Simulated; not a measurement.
**C$_{2}$H$_{2}$LiO (doublet): density, localisation and related maps**

Input file:

```
crystal:
  periodic: [false, false, false]
  atoms:
    - {symbol: C, position_ang: [0.548768, 0.036068, 0.622832]}
    - {symbol: C, position_ang: [-0.440606, 0.968563, 0.401183]}
    - {symbol: Li, position_ang: [1.331159, 1.242068, -0.766820]}
    - {symbol: O, position_ang: [1.362098, -0.470190, -0.183246]}
    - {symbol: H, position_ang: [-0.956428, 0.970347, -0.579862]}
    - {symbol: H, position_ang: [-0.986541, 1.422563, 1.229373]}
basis:
  gaussian:
    orbitals: def2-TZVPD
magnetization:
  spin_polarized: true
  initial_magnetization: 1
hamiltonian:
  xc: {name: PBE0}
output:
  forces: true
  orbitals: {seedname: orbitals}
```

Run with:

```sh
dft run input.yaml --threads 1 --pin off --max-ram 2610MiB --events-out events.jsonl --progress --plain --runs-dir runs
```

Geometry: B3LYP-D3(BJ)/def2-SVP.

Level of theory: isolated molecule in a Gaussian basis; Kohn-Sham density functional theory, functional PBE0.

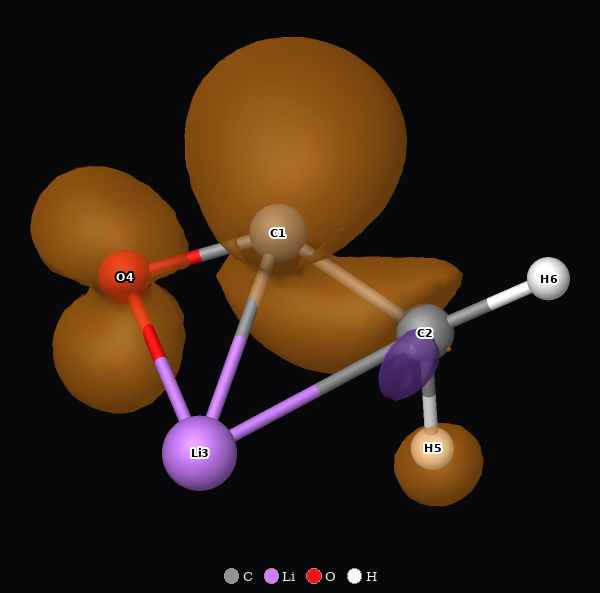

Figure 1. Isosurfaces of the spin density (α minus β) at +0.03 (orange) and −0.03 e/Å³ (purple), seen across its widest extent.

> Describe the spin distribution.

The unpaired spin (1 electron) lies mostly on C1 (about 0.6), O4 (about 0.2) and C2 (about 0.1), in electrons by Hirshfeld's partition.

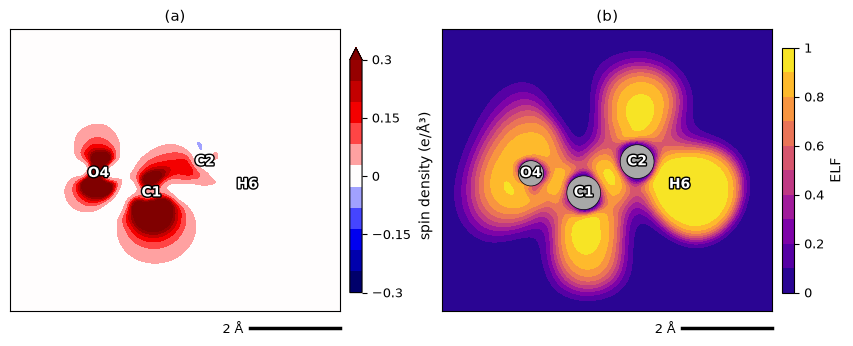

Figure 2. (a) spin density (α minus β); (b) electron localisation function on the plane of atoms C2, C1 and O4. Grey discs cover the atomic cores in the ELF map.

> Interpret the plot.

The section cuts through C, O and H sites. C–O (1.25 Å): the ELF peaks at about 0.85 between the atoms; a polar covalent bond. C–C (1.38 Å): the ELF peaks at about 0.90 between the atoms, as expected for localised, covalent bonding. C–H (1.09 Å): the ELF climbs to about 1 towards the hydrogen, as it does in any bond to H (a covalent bond by its length).

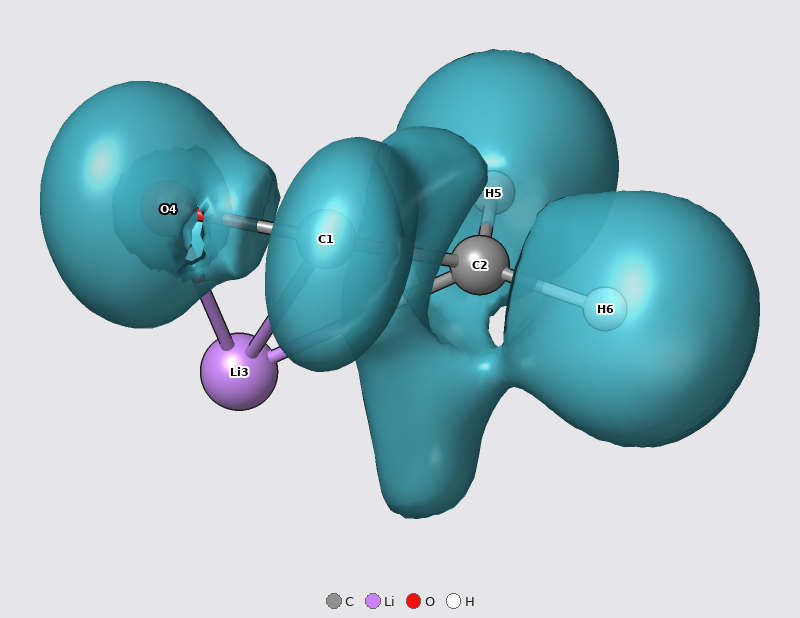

Figure 3. Isosurface of the ELF at 0.75 (cyan), seen from one side. Only the valence region is drawn (cores and ρ < 0.01 e/Å³ removed).

> Where are the electrons localised?

The surface consists of one region on O in which the atom's valence shell and bonds are merged and one joined region spread over several atoms (C, H), in which their bonds and any lone pairs are merged.

The run behind this (6 atoms in its input) took 15 s on one thread of Intel Xeon at 2.5 GHz (Skylake/Cascade Lake). The host was shared with other jobs. The program was a development build.
